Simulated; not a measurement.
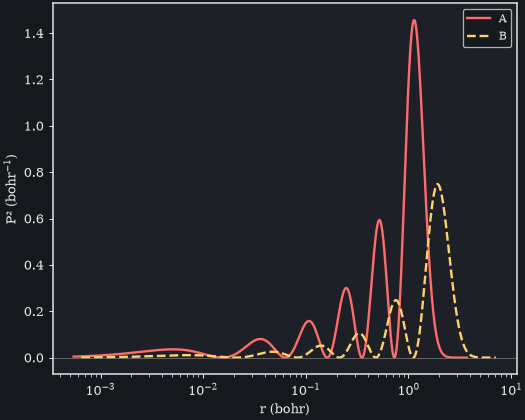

Two nuclei with the same 71 electrons, [Xe] 4f14 5d1 6s2 (high spin), were computed: Ir⁶⁺; U²¹⁺. Level of theory: scalar-relativistic Kohn-Sham, LDA (Slater exchange, Perdew-Wang correlation), spin-polarised, spherical densities, point nucleus. Computed with the in-house radial solver.

The plot shows P² of the 6s down orbital in both runs (large components where relativistic).

### Which curve belongs to which run?

A is U²¹⁺ (⟨r⟩ = 1.12 bohr, eigenvalue −401.7 eV); B is Ir⁶⁺ (⟨r⟩ = 2.02 bohr, eigenvalue −69.8 eV). The larger nuclear charge pulls the orbital in.

Timing: two timed runs behind this took 0.25 s of wall time each, on one thread (processor not recorded).
